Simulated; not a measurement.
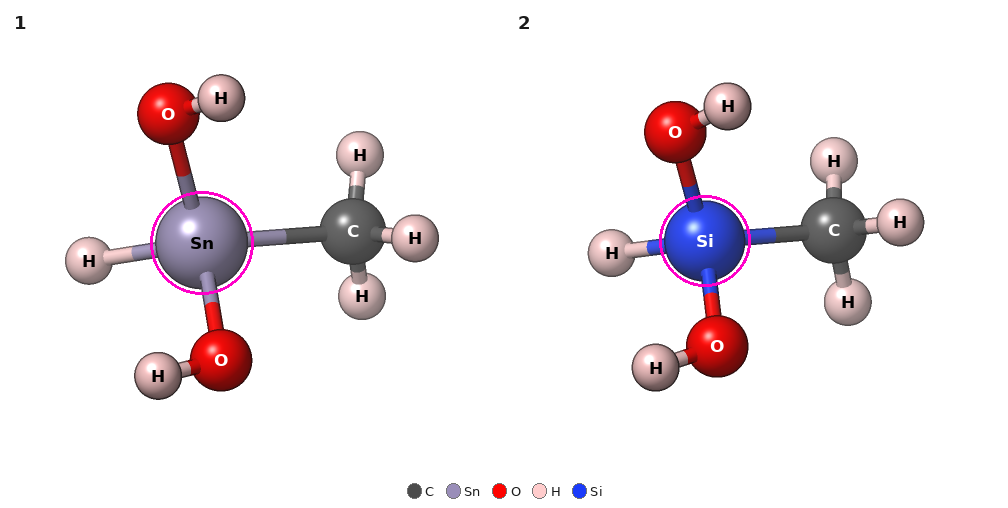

2 molecules with one skeleton, seen from the same side and at one scale; the atom that differs is circled. Charge 0, singlet. Computed geometries: PBE0-D4/def2-TZVP optimisations, one conformation each. Properties computed with an electronic-structure code. Elements past Kr carry core potentials.

One atom differs, called X below: Sn in panel 1, Si in panel 2. Their formulas are CH6O2Sn (`[CH3][SnH]([OH])[OH]`), CH6O2Si (`C[SiH](O)O`).

In which is the length of X–H larger (PBE0-D4/def2-TZVP)?

In panel 1 (X = Sn).

In which is the length of X–C larger (PBE0-D4/def2-TZVP)?

In panel 1 (X = Sn).

Give the values. With PBE0-D4/def2-TZVP: length of X–C (Å), length of X–H (Å), mean length of X–O (Å), angle C–X–H (°). With CAM-B3LYP-D4/def2-TZVPP: HOMO energy (Kohn–Sham orbital) (eV), HOMO–LUMO gap (eV). With r2SCAN-D4/def2-TZVPP: dipole moment (D).

```
                            quantity  1 (Sn)  2 (Si)   2 − 1
                   length of X–C (Å)   2.120   1.852  −0.268
                   length of X–H (Å)   1.704   1.484  −0.220
              mean length of X–O (Å)   1.967   1.647  −0.320
                     angle C–X–H (°)   120.0   113.0    −7.0
HOMO energy (Kohn–Sham orbital) (eV)   −9.66   −9.97   −0.31
                  HOMO–LUMO gap (eV)   10.37   11.47   +1.10
                   dipole moment (D)    1.15    0.95   −0.20
```

Wall times with 10 atoms in the input: CAM-B3LYP-D4/def2-TZVPP single point (2 runs), 2.5 to 2.7 s each; r2SCAN-D4/def2-TZVPP single point (2 runs), 3.2 to 3.4 s each; PBE0-D4/def2-TZVP relaxation (2 runs), 21 to 83 s each. They ran on 2 to 4 threads (processor not recorded). This isn't a like-for-like benchmark. The program was a development build.
